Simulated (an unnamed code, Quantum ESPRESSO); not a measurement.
# Tuning the work function of Rh(100), part 4 of 9

Which overlayers raise and which lower the work function of Rh(100), and does electronegativity predict it?

Quantum ESPRESSO 7.5; plane-wave DFT, PBEsol, GBRV ultrasoft pseudopotentials; geometry by the unnamed code with PAW datasets.

So far. Step 5 (Relaxation with the unnamed code, Cu overlayer): The relaxation lowers the energy by 14 meV an atom. Held were the atoms numbered 1, 2 and 3; the forces quoted are those on the free ones. Step 6 (Self-consistent run, Cu overlayer): More iterations help only where the error still falls; otherwise the mixing, the start or the set-up has to change.

### 7. Relaxation with the unnamed code, Ag overlayer

Level of this step: plane-wave DFT, PBE, unnamed-code PAW (unnamed code).

System of this step: Rh(100), 5 layers, one monolayer of Ag on hollow sites. The cell holds 6 atoms: 5 Rh and 1 Ag. Its edges and angles: a = 2.687 Å, b = 2.687 Å, c = 26.600 Å, α = 90.0°, β = 90.0°, γ = 90.0°. It derives from Rh. Vacuum lies along c.

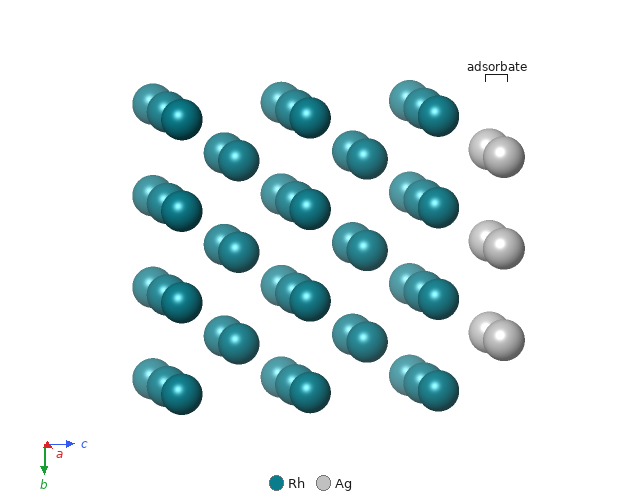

The cell of this step (rhodium blue, silver light grey). 2×3×1 cells are drawn. Some periodic images of atoms are drawn too.

The input, input.yaml:

```yaml
crystal:
  lattice:
    - [2.6870057685, 0.0, 0.0]
    - [0.0, 2.6870057685, 0.0]
    - [0.0, 0.0, 26.6]
  atoms:
    - { symbol: Rh, position: [0.0, 0.0, 0.3120300752] }
    - { symbol: Rh, position: [0.5, 0.5, 0.3834586466] }
    - { symbol: Rh, position: [0.0, 0.0, 0.454887218] }
    - { symbol: Rh, position: [0.5, 0.5, 0.5263157895] }
    - { symbol: Rh, position: [0.0, 0.0, 0.5977443609] }
    - { symbol: Ag, position: [0.5, 0.5, 0.6786098877] }
kpoints:
  mp_grid: { grid: [10, 10, 1] }
hamiltonian:
  xc: pbe
scf:
  occupations: { method: fermi_dirac, width: 0.1 }
  convergence: { dr2_threshold: 1.0e-08 }
efield:
  axis: 3
  dipole_correction: true
  ramp_position: 0.97
  ramp_width: 0.04
relax:
  f_tol: 0.01
  constraints: [{ sites: [0, 1, 2] }]
output:
  write_potential: true
  write_density: true
  volumetric_format: npy
```

Launch:

```sh
> dft run input.yaml --threads 4 --pin off --max-ram 8192MiB --backend cpu --events-out ev --progress --plain --runs-dir out
```

Numbers of over 12 decimals in the logs are rounded to 6 here.

Output:

```text
[...]
Crystal: 6 atoms, lattice volume = 192.052 Å³
Basis set: ecut = 420 eV, 3797 PW (Γ), exchange–correlation on 36×36×360 points (8 copies of the dense FFT grid, shifted against one another)
Bands: 63, of which v1, the nominal top of the filled ones, is band 52 counted from 1 (51 counted from 0)
Symmetry: 8 space group operations
[...]
F+E_penalty+E_count = -39603.30968074 eV   max|allowed force component| = 8.348e-3 eV/Å
  atoms:
    - { symbol: Rh, position: [0.0, 0.0, 0.312030] }
    - { symbol: Rh, position: [0.5, 0.5, 0.3834586466] }
    - { symbol: Rh, position: [0.0, 0.0, 0.454887218] }
    - { symbol: Rh, position: [0.5, 0.5, 0.528482] }
    - { symbol: Rh, position: [0, 0.0, 0.598698] }
    - { symbol: Ag, position: [0.5, 0.5, 0.680307] }
[key lines of the parts left out:]
SCF converged after 8 iterations
Free energy (F): -39603.309681 eV
Fermi energy:    6.870299 eV
Dipole field:    D = 0.021928 V/Å  (p = 0.023274 e·Å, saw-weighted, corrected)
Work function:   Φ+ = 4.4889 eV   Φ− = 5.0722 eV
```

The job ended after 24 s (4 threads of Arm Neoverse V1, shared host; peak memory 0.63 GiB; 93 s of CPU time).

The steps of the relaxation:

| step | energy less that of the first step (eV) | largest force component (eV/Å) |
| --- | --- | --- |
| 1 | 0.0000 | 0.5532 |
| 2 | -0.0133 | 0.0882 |
| 3 | -0.0145 | 0.0083 |

Forces are held to the 8 operations that the run works with; a distortion that breaks them can't arise in this run.

The atoms that moved most (Å):

| atom | dx | dy | dz | length |
| --- | --- | --- | --- | --- |
| Rh4 | 0.000 | 0.000 | 0.058 | 0.058 |
| Ag6 | 0.000 | 0.000 | 0.045 | 0.045 |
| Rh5 | 0.000 | 0.000 | 0.025 | 0.025 |

The relaxed structure:

```cif
data_structure
_symmetry_space_group_name_H-M 'P 1'
_symmetry_Int_Tables_number 1
_cell_length_a 2.6870
_cell_length_b 2.6870
_cell_length_c 26.6000
_cell_angle_alpha 90.000
_cell_angle_beta 90.000
_cell_angle_gamma 90.000
_cell_volume 192.05
loop_
_atom_site_label
_atom_site_type_symbol
_atom_site_fract_x
_atom_site_fract_y
_atom_site_fract_z
_atom_site_occupancy
Rh1 Rh 0.00000 0.00000 0.31203 1
Rh2 Rh 0.50000 0.50000 0.38346 1
Rh3 Rh 0.00000 0.00000 0.45489 1
Rh4 Rh 0.50000 0.50000 0.52848 1
Rh5 Rh 0.00000 0.00000 0.59870 1
Ag6 Ag 0.50000 0.50000 0.68031 1
```

The relaxation lowers the energy by 2 meV an atom. Held were the atoms numbered 1, 2 and 3; the forces quoted are those on the free ones.

Numbers from this step:

- free energy: -39603.3097 eV
- energy at zero smearing: -39603.1752 eV
- smearing term TS: 0.2690 eV
- Fermi energy: 6.870 eV
- work function of the upper face: 4.489 eV
- work function of the lower face: 5.072 eV
- dipole along the normal: 0.02327 e·Å

### 8. Ground state, Ag overlayer

Level of this step: plane-wave DFT, PBEsol, GBRV ultrasoft pseudopotentials (Quantum ESPRESSO 7.5).

The input, Ag.esm.in:

```
&control
  prefix = 'Ag.esm'
  outdir = './out'
  pseudo_dir = './pseudo'
  calculation = 'scf'
  tprnfor = .true.
/
&system
  ibrav = 0
  nat = 6
  ntyp = 2
  ecutwfc = 40
  ecutrho = 200
  occupations = 'smearing'
  smearing = 'mv'
  degauss = 0.02
  assume_isolated = 'esm'
  esm_bc = 'bc1'
/
&electrons
  conv_thr = 1e-07
  mixing_beta = 0.4
  electron_maxstep = 120
  mixing_mode = 'local-TF'
/
ATOMIC_SPECIES
  Rh  102.9055  rh_pbesol_v1.4.uspp.F.UPF
  Ag  107.8682  ag_pbesol_v1.4.uspp.F.UPF
CELL_PARAMETERS angstrom
  2.68700576850000 0.00000000000000 0.00000000000000
  0.00000000000000 2.68700576850000 0.00000000000000
  0.00000000000000 0.00000000000000 26.60000000000000
ATOMIC_POSITIONS crystal
  Rh  0.000000000000 0.000000000000 -0.184138622467
  Rh  0.500000000000 0.500000000000 -0.112710051067
  Rh  0.000000000000 0.000000000000 -0.041281479667
  Rh  0.500000000000 0.500000000000 0.032313201933
  Rh  0.000000000000 0.000000000000 0.102529653577
  Ag  0.500000000000 0.500000000000 0.184138622467
K_POINTS automatic
  10 10 1 0 0 0
```

Launch:

```sh
> OMP_NUM_THREADS=1 mpirun -n 4 pw.x -nk 4 -in Ag.esm.in > Ag.esm.out
```

Output:

```text
[banner, memory and clock lines left out]
Program PWSCF v.7.5 starts

          URL

     Message from routine setup:
     using ibrav=0 with symmetry is DISCOURAGED, use correct ibrav instead

     G-vector sticks info

     bravais-lattice index     =            0
     lattice parameter (alat)  =       5.0777  a.u.
     unit-cell volume          =    1296.0311 (a.u.)^3
     number of atoms/cell      =            6
     number of atomic types    =            2
     number of electrons       =        94.00
     number of Kohn-Sham states=           56
     kinetic-energy cutoff     =      40.0000  Ry
     charge density cutoff     =     200.0000  Ry
     scf convergence threshold =      1.0E-07
     mixing beta               =       0.4000
     number of iterations used =            8  local-TF  mixing
     Exchange-correlation= SLA  PW   PSX  PSC
                           (   1   4  10   8   0   0   0)

     Effective Screening Medium Method
     Boundary Conditions: Vacuum-Slab-Vacuum
     total charge in unit cell        =   0.0000
     grid points for fit at edges     =        4

     celldm(1)=   5.077705  celldm(2)=   0.000000  celldm(3)=   0.000000
     celldm(4)=   0.000000  celldm(5)=   0.000000  celldm(6)=   0.000000

     crystal axes: (cart. coord. in units of alat)
               a(1) = (   1.000000   0.000000   0.000000 )
               a(2) = (   0.000000   1.000000   0.000000 )
               a(3) = (   0.000000   0.000000   9.899495 )

     reciprocal axes: (cart. coord. in units 2 pi/alat)
               b(1) = (  1.000000  0.000000  0.000000 )
               b(2) = (  0.000000  1.000000  0.000000 )
               b(3) = (  0.000000  0.000000  0.101015 )

     PseudoPot. # 1 for Rh read from file:
     ./pseudo/rh_pbesol_v1.4.uspp.F.UPF
     Pseudo is Ultrasoft + core correction, Zval = 15.0
     Generated by new atomic code, or converted to UPF format
     Using radial grid of  969 points,  7 beta functions with:
                l(1) =   0
                l(2) =   0
                l(3) =   1
                l(4) =   1
                l(5) =   2
                l(6) =   2
                l(7) =   2
     Q(r) pseudized with  8 coefficients,  rinner =    1.200   1.200   1.200
                                                       1.200   1.200

     PseudoPot. # 2 for Ag read from file:
     ./pseudo/ag_pbesol_v1.4.uspp.F.UPF
     Pseudo is Ultrasoft + core correction, Zval = 19.0
     Generated by new atomic code, or converted to UPF format
     Using radial grid of  887 points,  6 beta functions with:
                l(1) =   0
                l(2) =   0
                l(3) =   1
                l(4) =   1
                l(5) =   2
                l(6) =   2
     Q(r) pseudized with  6 coefficients,  rinner =    1.300   1.300   1.300
                                                       1.300   1.300

     atomic species   valence    mass     pseudopotential
     Rh               15.00   102.90550     Rh( 1.00)
     Ag               19.00   107.86820     Ag( 1.00)

      8 Sym. Ops. (no inversion) found

   Cartesian axes

     site n.     atom                  positions (alat units)
         1        Rh     tau(   1) = (   0.0000000   0.0000000  -1.8228794  )
         2        Rh     tau(   2) = (   0.5000000   0.5000000  -1.1157726  )
         3        Rh     tau(   3) = (   0.0000000   0.0000000  -0.4086658  )
         4        Rh     tau(   4) = (   0.5000000   0.5000000   0.3198844  )
         5        Rh     tau(   5) = (   0.0000000   0.0000000   1.0149918  )
         6        Ag     tau(   6) = (   0.5000000   0.5000000   1.8228794  )

     number of k points=    21  Marzari-Vanderbilt smearing, width (Ry)=  0.0200
                       cart. coord. in units 2pi/alat
        k(    1) = (   0.0000000   0.0000000   0.0000000), wk =   0.0200000
        k(    2) = (   0.0000000   0.1000000   0.0000000), wk =   0.0800000
        k(    3) = (   0.0000000   0.2000000   0.0000000), wk =   0.0800000
        k(    4) = (   0.0000000   0.3000000   0.0000000), wk =   0.0800000
        k(    5) = (   0.0000000   0.4000000   0.0000000), wk =   0.0800000
        k(    6) = (   0.0000000  -0.5000000   0.0000000), wk =   0.0400000
        k(    7) = (   0.1000000   0.1000000   0.0000000), wk =   0.0800000
        k(    8) = (   0.1000000   0.2000000   0.0000000), wk =   0.1600000
        k(    9) = (   0.1000000   0.3000000   0.0000000), wk =   0.1600000
        k(   10) = (   0.1000000   0.4000000   0.0000000), wk =   0.1600000
        k(   11) = (   0.1000000  -0.5000000   0.0000000), wk =   0.0800000
        k(   12) = (   0.2000000   0.2000000   0.0000000), wk =   0.0800000
        k(   13) = (   0.2000000   0.3000000   0.0000000), wk =   0.1600000
        k(   14) = (   0.2000000   0.4000000   0.0000000), wk =   0.1600000
        k(   15) = (   0.2000000  -0.5000000   0.0000000), wk =   0.0800000
        k(   16) = (   0.3000000   0.3000000   0.0000000), wk =   0.0800000
        k(   17) = (   0.3000000   0.4000000   0.0000000), wk =   0.1600000
        k(   18) = (   0.3000000  -0.5000000   0.0000000), wk =   0.0800000
        k(   19) = (   0.4000000   0.4000000   0.0000000), wk =   0.0800000
        k(   20) = (   0.4000000  -0.5000000   0.0000000), wk =   0.0800000
        k(   21) = (  -0.5000000  -0.5000000   0.0000000), wk =   0.0200000

     Dense  grid:    62047 G-vectors     FFT dimensions: (  24,  24, 240)

     Smooth grid:    44311 G-vectors     FFT dimensions: (  24,  24, 216)

     Initial potential from superposition of free atoms

     starting charge      90.9995, renormalised to      94.0000

     negative rho (up, down):  2.777E-01 0.000E+00
     Starting wfcs are   73 randomized atomic wfcs

     Self-consistent Calculation

     iteration #  1     ecut=    40.00 Ry     beta= 0.40
     Davidson diagonalization with overlap
     c_bands:  2 eigenvalues not converged
     c_bands:  2 eigenvalues not converged
     ethr =  1.00E-02,  avg # of iterations =  9.7

     negative rho (up, down):  3.162E-01 0.000E+00

     total energy              =   -1144.60915219 Ry
     estimated scf accuracy    <     608.24579062 Ry

     iteration #  2     ecut=    40.00 Ry     beta= 0.40
     Davidson diagonalization with overlap
     ethr =  1.00E-02,  avg # of iterations =  3.0

     negative rho (up, down):  3.181E-01 0.000E+00

     total energy              =   -1145.52469438 Ry
     estimated scf accuracy    <      79.09701662 Ry

     iteration #  3     ecut=    40.00 Ry     beta= 0.40
[...]
-51.0000 -50.8307 -50.8173 -10.6140 -10.5821 -10.2252 -10.0990  -9.7205
    -9.6112  -9.1229  -8.8694  -8.5829  -8.5806  -8.5330  -8.3776  -8.2616
    -8.2300  -7.9719  -7.7300  -7.7030  -7.6053  -7.2494  -7.0289  -6.8209
    -6.7845  -6.1087  -5.8522  -5.5814  -5.3487  -5.2952  -4.7880  -4.6548
    -4.4048  -2.9898  -2.7515  -2.2706  -2.0341  -1.9020  -1.7498  -0.5012

          k = 0.2000 0.2000 0.0000 (  5511 PWs)   bands (ev):

   -96.3421 -59.8356 -59.8335 -59.8165 -51.7886 -51.7276 -51.6372 -51.6322
   -51.5725 -51.5675 -51.4168 -51.4072 -51.3730 -51.1141 -51.1029 -51.0624
   -50.9395 -50.9374 -50.8230 -10.8251 -10.2097  -9.8514  -9.7171  -9.5642
    -9.5022  -9.3442  -9.1145  -8.9886  -8.9353  -8.8454  -8.7803  -8.7442
    -8.5875  -8.2228  -8.1619  -7.8846  -7.4953  -7.2190  -7.1328  -7.1137
    -6.8451  -6.7205  -6.4716  -6.2478  -6.2095  -6.0387  -5.7029  -5.6312
    -5.1531  -4.9738  -4.3559  -4.2252  -3.2670  -1.8774  -0.3167   0.7488

          k = 0.2000 0.3000 0.0000 (  5542 PWs)   bands (ev):

   -96.3370 -59.8955 -59.8292 -59.8109 -51.7977 -51.7695 -51.7173 -51.6712
   -51.6092 -51.5746 -51.4538 -51.4246 -51.3971 -51.2046 -51.1042 -51.0663
   -51.0462 -50.9311 -50.8184 -10.2786  -9.9902  -9.7349  -9.6177  -9.5274
    -9.3728  -9.3320  -9.2044  -9.0019  -8.8413  -8.8344  -8.6786  -8.5647
    -8.4040  -8.3212  -7.9331  -7.8512  -7.6623  -7.1951  -6.9517  -6.9049
    -6.7344  -6.6173  -6.3519  -6.1076  -5.8311  -5.7899  -5.4696  -5.3083
    -4.8821  -4.7524  -4.3142  -3.6652  -2.3770  -0.8304   0.7539   1.7843

          k = 0.2000 0.4000 0.0000 (  5549 PWs)   bands (ev):

   -96.3329 -59.9445 -59.8249 -59.8063 -51.8717 -51.8354 -51.8043 -51.6570
   -51.6001 -51.5576 -51.4626 -51.4419 -51.4292 -51.2724 -51.1275 -51.1006
   -51.0696 -50.9253 -50.8155 -10.1338 -10.1312 -10.0019  -9.8038  -9.6499
    -9.5471  -9.4959  -9.3086  -9.1672  -8.8954  -8.7961  -8.6543  -8.4197
    -8.2125  -7.9422  -7.7853  -7.5087  -7.4365  -7.0548  -6.9435  -6.8214
    -6.7915  -6.3008  -6.2559  -5.5770  -5.4215  -5.2119  -4.6767  -4.5731
    -4.5034  -3.8625  -3.5118  -2.5729  -1.3065   0.1376   0.7579   1.1065

          k = 0.2000-0.5000 0.0000 (  5566 PWs)   bands (ev):

   -96.3313 -59.9633 -59.8232 -59.8045 -51.9051 -51.8568 -51.8481 -51.6530
   -51.5906 -51.5388 -51.4706 -51.4548 -51.4385 -51.2953 -51.1568 -51.0993
   -51.0711 -50.9231 -50.8146 -10.2155 -10.1475 -10.1405  -9.8875  -9.8264
    -9.5716  -9.5264  -9.2976  -9.2199  -8.9225  -8.8477  -8.6739  -8.3362
    -8.2344  -7.8088  -7.6705  -7.4856  -7.3433  -7.0813  -6.8983  -6.8976
    -6.5920  -6.2967  -5.6972  -5.6809  -5.2595  -4.9823  -4.4766  -4.4220
    -4.2780  -1.9995  -1.9407  -1.3496  -1.2914  -0.8065  -0.7430   0.2119

          k = 0.3000 0.3000 0.0000 (  5571 PWs)   bands (ev):

   -96.3319 -59.8910 -59.8887 -59.8053 -51.7715 -51.7615 -51.7516 -51.6935
   -51.6805 -51.6391 -51.5030 -51.4628 -51.4202 -51.2056 -51.2027 -51.0716
   -51.0416 -51.0402 -50.8143 -10.2192  -9.9329  -9.8044  -9.7952  -9.6201
    -9.5142  -9.4357  -9.2969  -9.1508  -9.0460  -8.9491  -8.7978  -8.4841
    -8.2830  -8.2275  -7.9498  -7.8798  -7.5918  -6.5817  -6.3202  -6.2668
    -6.2179  -6.1955  -5.8882  -5.7645  -5.6587  -5.5260  -5.4411  -5.1135
    -4.9073  -4.2521  -4.0118  -2.6920  -1.2737   0.2915   1.7984   2.7963

          k = 0.3000 0.4000 0.0000 (  5568 PWs)   bands (ev):

   -96.3278 -59.9384 -59.8851 -59.8007 -51.8389 -51.8174 -51.8085 -51.6983
   -51.6611 -51.6141 -51.5290 -51.4836 -51.4553 -51.2787 -51.2039 -51.1251
   -51.0747 -51.0368 -50.8114 -10.3759 -10.1845 -10.1360 -10.0694  -9.9531
    -9.7809  -9.6722  -9.5066  -9.4614  -9.3666  -8.8874  -8.8389  -8.4733
    -8.1902  -7.8652  -7.7583  -7.2428  -7.1025  -6.2530  -6.1605  -6.0279
    -5.9361  -5.8695  -5.6996  -5.3730  -5.2299  -4.7357  -4.6952  -4.6118
    -4.2370  -3.6610  -2.6698  -1.3402   0.0887   1.2378   1.5400   2.0582

          k = 0.3000-0.5000 0.0000 (  5576 PWs)   bands (ev):

   -96.3263 -59.9570 -59.8833 -59.7989 -51.8719 -51.8469 -51.8387 -51.6953
   -51.6436 -51.5923 -51.5341 -51.4871 -51.4839 -51.3045 -51.2039 -51.1559
   -51.0760 -51.0353 -50.8103 -10.4546 -10.2876 -10.2604 -10.1946 -10.0887
    -9.8869  -9.7640  -9.6170  -9.5740  -9.5052  -8.9090  -8.9020  -8.4919
    -8.1483  -7.6528  -7.6145  -6.9694  -6.8426  -6.3076  -6.1641  -6.0174
    -5.8283  -5.8283  -5.5308  -5.3156  -4.8480  -4.6362  -4.3952  -4.2954
    -4.1365  -1.4301  -1.2535  -0.5260  -0.5013   0.6005   0.7338   1.5795

          k = 0.4000 0.4000 0.0000 (  5574 PWs)   bands (ev):

   -96.3238 -59.9340 -59.9329 -59.7962 -51.8611 -51.8543 -51.7971 -51.7710
   -51.6634 -51.5855 -51.5801 -51.5098 -51.4839 -51.2873 -51.2826 -51.1247
   -51.1229 -51.0762 -50.8082 -10.7311 -10.5739 -10.4458 -10.3697 -10.3103
   -10.0216  -9.8711  -9.8426  -9.7886  -9.3073  -9.1977  -9.1680  -8.2905
    -8.0626  -7.7969  -7.2389  -6.8489  -6.5997  -5.7973  -5.6350  -5.4886
    -5.1405  -5.0532  -5.0349  -4.9748  -4.7034  -4.5434  -4.4710  -4.2039
    -4.0091  -2.8726  -1.4468   0.0517   0.7395   1.5872   1.9216   3.0300

          k = 0.4000-0.5000 0.0000 (  5588 PWs)   bands (ev):

   -96.3222 -59.9519 -59.9317 -59.7945 -51.8859 -51.8742 -51.8191 -51.7716
   -51.6438 -51.5920 -51.5693 -51.5245 -51.5033 -51.3141 -51.2876 -51.1561
   -51.1234 -51.0768 -50.8070 -10.8673 -10.7198 -10.5767 -10.4733 -10.4487
   -10.1436 -10.0263  -9.9160  -9.9140  -9.3794  -9.3605  -9.1702  -8.2627
    -7.9519  -7.7816  -6.9587  -6.5624  -6.4840  -5.7997  -5.5706  -5.2300
    -4.9881  -4.9242  -4.9011  -4.7386  -4.3596  -4.3291  -4.2133  -3.9838
    -3.7737  -1.0699  -0.9633   0.2711   0.2997   1.8425   1.8453   3.2997

          k =-0.5000-0.5000 0.0000 (  5536 PWs)   bands (ev):

   -96.3206 -59.9497 -59.9497 -59.7928 -51.8988 -51.8988 -51.8054 -51.8054
   -51.6094 -51.6094 -51.5655 -51.5511 -51.5118 -51.3183 -51.3183 -51.1562
   -51.1562 -51.0770 -50.8057 -11.0218 -10.8775 -10.7037 -10.5789 -10.5789
   -10.2915 -10.1952 -10.0012 -10.0012  -9.5335  -9.3055  -9.3055  -8.0515
    -8.0515  -7.7480  -6.5464  -6.3815  -6.3815  -5.7937  -5.4757  -5.0558
    -4.7749  -4.7749  -4.6722  -4.5360  -3.9560  -3.9215  -3.8836  -3.5480
    -3.3791  -0.9788  -0.9788   0.6797   0.6797   2.5000   2.5002   4.6622

     the Fermi energy is    -4.9382 ev

!    total energy              =   -1151.18677192 Ry
     estimated scf accuracy    <       0.00000005 Ry
     smearing contrib. (-TS)   =       0.00127020 Ry
     internal energy E=F+TS    =   -1151.18804211 Ry

     The total energy is F=E-TS. E is the sum of the following terms:
     one-electron contribution =   31923.79405154 Ry
     hartree contribution      =  -15971.50313292 Ry
     xc contribution           =    -177.35567959 Ry
     ewald contribution        =  -16926.12328114 Ry

     convergence has been achieved in  35 iterations

     negative rho (up, down):  2.868E-01 0.000E+00

     Forces acting on atoms (cartesian axes, Ry/au):

     atom    1 type  1   force =     0.00000000    0.00000000    0.03333878
     atom    2 type  1   force =     0.00000000    0.00000000   -0.02444874
     atom    3 type  1   force =     0.00000000    0.00000000    0.00908398
     atom    4 type  1   force =     0.00000000    0.00000000    0.00351843
     atom    5 type  1   force =     0.00000000    0.00000000   -0.00759678
     atom    6 type  2   force =     0.00000000    0.00000000   -0.01374253

     Total force =     0.045284     Total SCF correction =     0.001941

     XML data file, charge density, pseudopotentials, collected wavefunctions

Note: The following floating-point exceptions are signalling: IEEE_DIVIDE_BY_ZERO IEEE_UNDERFLOW_FLAG
Note: The following floating-point exceptions are signalling: IEEE_DIVIDE_BY_ZERO IEEE_UNDERFLOW_FLAG
Note: The following floating-point exceptions are signalling: IEEE_DIVIDE_BY_ZERO IEEE_UNDERFLOW_FLAG
Note: The following floating-point exceptions are signalling: IEEE_DIVIDE_BY_ZERO IEEE_UNDERFLOW_FLAG
```

This step gave:

| Item | Value |
| --- | --- |
| free energy | -15662.6939 eV |
| Fermi energy | -4.938 eV |
| vacuum line at the lower end of the cell, over the Fermi level | 5.218 eV |
| vacuum line at the upper end of the cell, over the Fermi level | 4.658 eV |

The potential energy, planar mean oscillates, so the rows of the table below give means over windows of 1.94 Å about each position, cut where the curve ends. Its maxima inside the range that stand out by 2 % of the span (Å: eV): -4.0: -2.90, -2.0: -3.28, -0.1: -2.38, 1.8: -3.45, 3.9: 0.0306. Its minima: -4.9: -15.6, -3.0: -15.9, -1.1: -15.9, 0.9: -16.0, 2.8: -15.6, 4.9: -22.2.

Electrostatic potential energy of an electron; zero at the Fermi level. The potential energy, planar mean by z; means over each step:

| z (Å) | potential energy, planar mean (eV) |
| --- | --- |
| -12.33 | 5.22 |
| -10.39 | 5.22 |
| -8.45 | 5.21 |
| -6.51 | 3.19 |
| -4.57 | -9.37 |
| -2.63 | -9.79 |
| -0.69 | -9.48 |
| 1.25 | -9.93 |
| 3.19 | -8.09 |
| 5.13 | -10.0 |
| 7.07 | 4.28 |
| 9.01 | 4.66 |
| 10.95 | 4.66 |
| 12.89 | 4.66 |

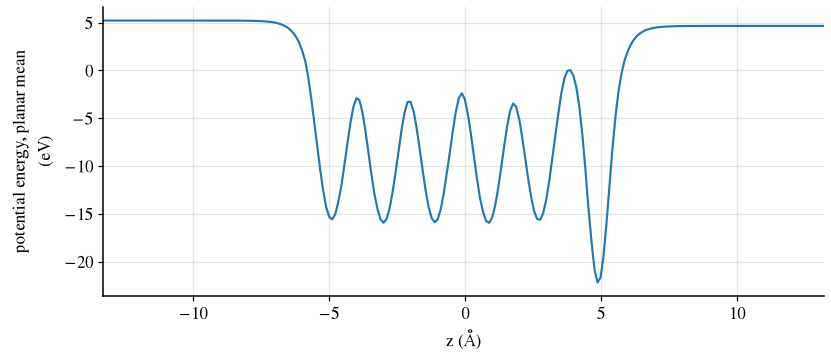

Potential energy, planar mean, plotted against z.

The covered face stands at 4.66 eV against 5.25 eV when clean.

Inside the slab this potential holds the local part of the pseudopotentials, which can be repulsive at the nuclei; only its value in the vacuum has a meaning of its own.

(Continued in part 5 of 9.)

[Logs are printed without paths, hosts, clocks, repeated set-up lines and the standing remarks that a program may print on its own settings, such as how far it seeks lower states.]

[Hosts, paths, dates, database ids (printed as entryN), source tags and the programs' standing remarks are cut or masked in the printed files.]

[Maps of the electrostatic potential energy from the unnamed code leave out the sawtooth potential of an applied field or a dipole correction, so their vacuum need not be flat; planar profiles and work functions include it.]
